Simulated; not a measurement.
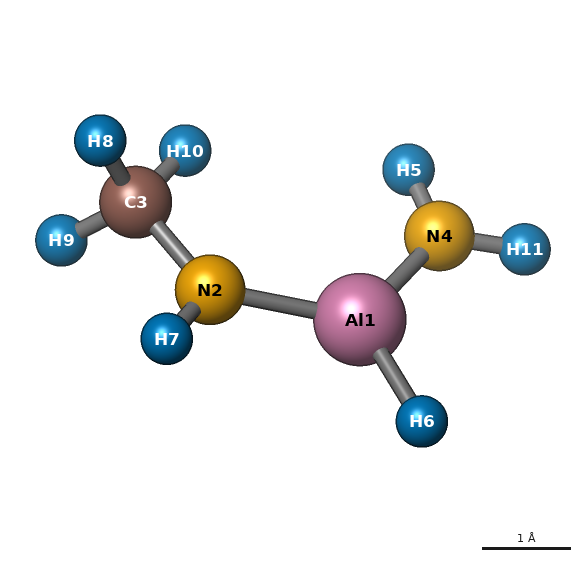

Orthographic view with a scale bar. The computed structure is the end point of a PBE0-D4/def2-TZVP optimisation.

Give an XYZ file in the frame of the picture: x to the right, y up, z towards the viewer, origin at the mean of the atomic positions.

```xyz
11
CH7AlN2
Al   0.98  -0.79   0.36
N   -0.73  -0.45   0.66
C   -1.58   0.56   0.06
N    1.89   0.17  -0.82
H    1.54   0.93  -1.38
H    1.69  -1.95   1.16
H   -1.23  -1.01   1.33
H   -1.99   1.26   0.79
H   -2.43   0.12  -0.48
H   -1.02   1.15  -0.67
H    2.87   0.02  -1.02
```

The PBE0-D4/def2-TZVP run behind this (11 atoms in its input) took 1.8 min of wall time on 4 threads of Intel Xeon at 2.5 GHz. The host was shared with other jobs. The program was a development build.
